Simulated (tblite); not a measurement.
## Run report: C$_{5}$H$_{9}$NOSi, geometry relaxation (part 4 of 4)

Continued. System: C$_{5}$H$_{9}$NOSi. Method: GFN2-xTB geometry optimisation, gas phase (tblite 0.8.0). It belongs to a series of runs on one base structure; here: H on C replaced by CN.

Geometry of the input (Å):
```
N  4.6555  0.5284  1.0439
C  3.6548  0.4668  0.4267
C  2.4365  0.3624  -0.3638
O  1.2777  0.5992  0.4416
Si -0.2171  0.5146  -0.2440
C  -0.9980  -1.1991  -0.3830
C  -2.3492  -0.5484  0.0414
C  -1.7063  0.6056  0.8905
H  2.3806  -0.6359  -0.8188
H  2.4636  1.1114  -1.1665
H  -0.3089  1.3109  -1.4998
H  -0.9926  -1.6584  -1.3708
H  -0.5935  -1.9054  0.3590
H  -2.9490  -0.1958  -0.8069
H  -3.0047  -1.2101  0.6249
H  -2.2746  1.5403  0.8931
H  -1.4819  0.3257  1.9226
```

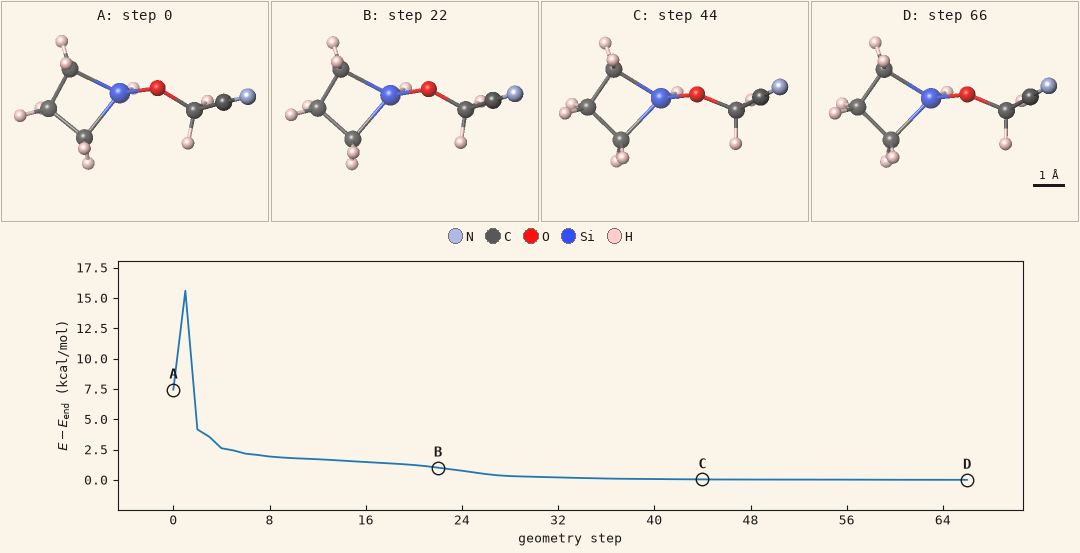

Fig. 1: Frames of the relaxation (ball-and-stick view, seen at a tilt) above the curves, on which the letters mark them (steps are counted from 0).

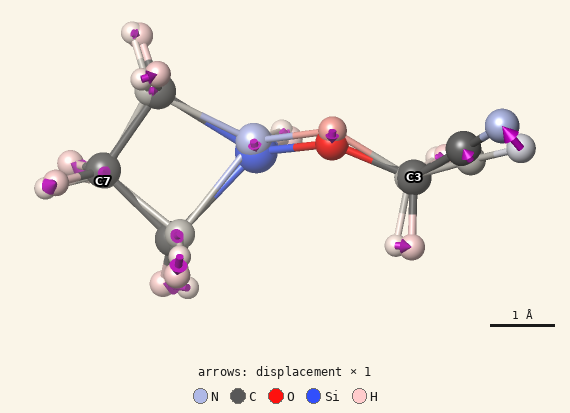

Fig. 2: Start (faint) and end (solid) with the displacements as pink arrows, at true length (ball-and-stick view, seen at a tilt). The two geometries are laid on each other by the best rigid fit. The atom that moves furthest after the best rigid fit is H12 (0.54 Å). Largest moves by element: H 0.54 Å, N 0.49 Å, C 0.27 Å, O 0.23 Å, Si 0.22 Å. Distances before and after: C3–O4 1.431 → 1.395 Å, N1–C2 1.177 → 1.142 Å, C7–C8 1.570 → 1.541 Å, Si5–H11 1.490 → 1.466 Å. Among the angles that change: C3–O4–Si5 119.5° → 128.0°, O4–Si5–C8 117.8° → 111.3°, C6–C7–C8 95.7° → 100.2°. After 66 geometry steps the energy has fallen by 7.44 kcal/mol. The largest force component goes from 3.6 to 0.01 eV/Å. (Atoms are counted from 1 in the order of the input.)

Key numbers

| quantity | value |
| --- | --- |
| outcome | converged |
| total energy | −652.4939 eV |
| hardware | 1 CPU thread, shared host |
| wall time | 0.77 s |
| peak memory | 0.18 GiB |

Hardware: one thread of Arm Neoverse N1. The machine was shared with other jobs.
